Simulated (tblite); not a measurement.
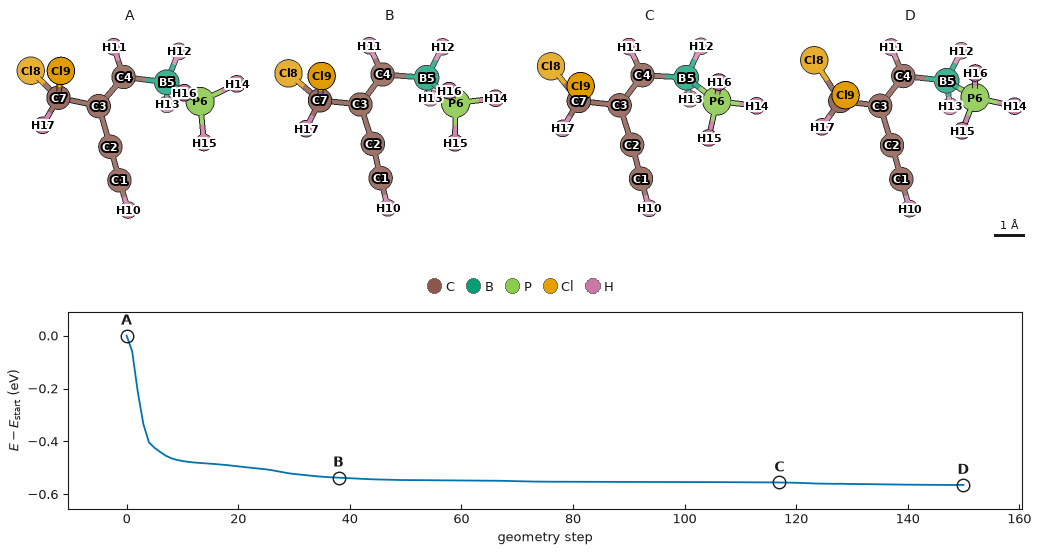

Frames of a relaxation of C$_{5}$H$_{8}$BCl$_{2}$P, marked on the history of the run. A ball-and-stick model, seen face on.

Theory: GFN2-xTB geometry optimisation, gas phase (tblite 0.8.0). 

Question: What happens along the run?

Answer: The largest move after the best rigid fit is that of H15, 1.13 Å. By element the largest moves are H 1.13 Å, Cl 0.87 Å, B 0.23 Å, P 0.22 Å, C 0.17 Å. Near-neighbour distances that change, for instance: C2–C3 1.458 → 1.417 Å, P6–H15 1.417 → 1.379 Å, B5–P6 1.891 → 1.925 Å, C4–B5 1.582 → 1.608 Å. Bond angles that change, for instance: B5–P6–H14 109.5° → 123.0°, H14–P6–H16 109.2° → 97.4°, H14–P6–H15 109.6° → 98.2°. Among other motions, groups turn about B5–P6 by about 40°, C3–C7 by about 25°. The energy falls by 0.565 eV in 150 geometry steps. From step 0 to 38: H14 moves most (0.49 Å), energy −0.537 eV. From step 38 to 117: H16 moves most (0.45 Å), energy −0.018 eV. From step 117 to 150: Cl8 moves most (0.41 Å), energy −0.009 eV.

```tsv
step	E − E(0), eV
0	0.0000
1	-0.0597
2	-0.2126
3	-0.3339
4	-0.4034
5	-0.4244
6	-0.4398
7	-0.4540
8	-0.4639
9	-0.4701
10	-0.4743
17	-0.4878
25	-0.5059
32	-0.5277
39	-0.5380
47	-0.5454
54	-0.5471
62	-0.5480
69	-0.5500
76	-0.5526
84	-0.5530
91	-0.5535
98	-0.5537
106	-0.5543
113	-0.5547
121	-0.5574
128	-0.5603
135	-0.5624
143	-0.5644
150	-0.5648
```

Time and hardware: the GFN2-xTB geometry optimisation behind this (17 atoms in its input) took 2.6 s of wall time on one thread of Arm Neoverse N1, with a peak memory of 0.18 GiB. The host was shared, so the time is rough.
